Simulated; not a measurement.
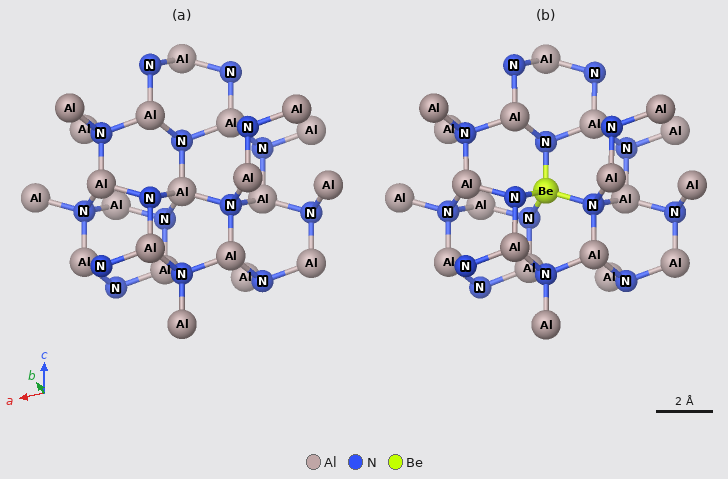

Left: perfect AlN. Right: the same region with one point defect, after relaxing the atoms in a supercell of 96 sites. A ball-and-stick model of the atoms within 5.4 Å of one point, in a slice 4.2 Å thick across the line of sight, seen from a free direction.

All numbers below come from DFT, HSE06, PAW, plane waves. Settings: plane-wave cutoff 420 eV; k-point mesh 1 × 1 × 1; mesh shifted by (0.25, 0.25, 0.25); no spin polarisation. Fermi-Dirac smearing of 0.01 eV. A uniform background neutralises the charged cell. The axes drawn are those of the host's conventional cell.

What kind of defect was made?

An aluminium atom is replaced by beryllium.

The charge state of the cell is −1.

What does the relaxation do around it?

In the host the Al atom has 4 N at 1.89 to 1.90 Å; the Be atom ends with 4 N at 1.83 to 1.85 Å. Of the host's atoms, a nitrogen atom moves furthest from its site, by 0.06 Å.

Limits of the set-up: the cell is charged, on a uniform background, and energies carry no finite-size correction.

The HSE06 relaxation behind this (96 atoms in its input) took 17 s (wall time) on one NVIDIA GB200 GPU, with 8 threads of Arm Neoverse V2. The machine was shared, and the program was a development build.
